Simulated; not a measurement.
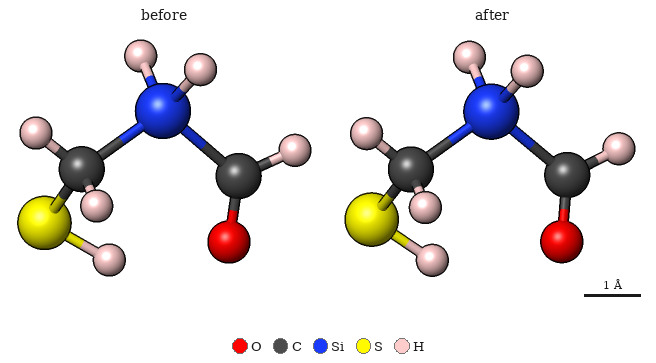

The structure of C$_{2}$H$_{6}$OSSi before (left) and after (right) a relaxation, at one scale.

A ball-and-stick model, seen at a tilt.

The start comes from PBE-D4/def2-SVP.

Method: RKS PBE0-D4/def2-TZVP.

The input:
```yaml
crystal:
  periodic: [false, false, false]
  atoms:
    - {symbol: O, position_ang: [-1.790948, -0.413250, 1.180939]}
    - {symbol: C, position_ang: [-0.788868, 0.183906, 1.545291]}
    - {symbol: Si, position_ang: [0.755903, 0.503482, 0.399453]}
    - {symbol: C, position_ang: [0.318948, 0.006516, -1.371780]}
    - {symbol: S, position_ang: [-0.180652, -1.767132, -1.424069]}
    - {symbol: H, position_ang: [-0.743297, 0.595761, 2.606891]}
    - {symbol: H, position_ang: [1.913299, -0.293307, 0.935504]}
    - {symbol: H, position_ang: [1.073904, 1.973849, 0.546470]}
    - {symbol: H, position_ang: [-0.469419, 0.657020, -1.804618]}
    - {symbol: H, position_ang: [1.208910, 0.098514, -2.027274]}
    - {symbol: H, position_ang: [-1.232379, -1.602359, -0.566108]}
basis:
  gaussian: {orbitals: def2-TZVP}
hamiltonian: {xc: pbe0, dispersion: d4}
relax: {f_tol: 0.005, max_steps: 150}
```

Launched with:
```bash
dft run in.yaml --threads 4 --pin off --events-out ev --progress --plain --max-ram 10444MiB
```

> Summarise the run.

The largest move after the best rigid fit is that of O1, 0.23 Å. By element the largest moves are O 0.23 Å, H 0.16 Å, S 0.06 Å, C 0.03 Å, Si 0.02 Å. Near-neighbour distances that change, for instance: C4–S5 1.843 → 1.817 Å, S5–H11 1.367 → 1.343 Å, C2–Si3 1.950 → 1.926 Å, C2–H6 1.140 → 1.117 Å. The energy falls by 0.068 eV in 11 accepted moves (15 points after the start). Largest force component: 1.1 eV/Å at the start, 0.0018 eV/Å at the end. The line search rejected the trial steps at points 2, 8, 12, 13 of the run, counted from 0. Cost: 58 s on 4 threads of Arm Neoverse V2, with other jobs on the host.
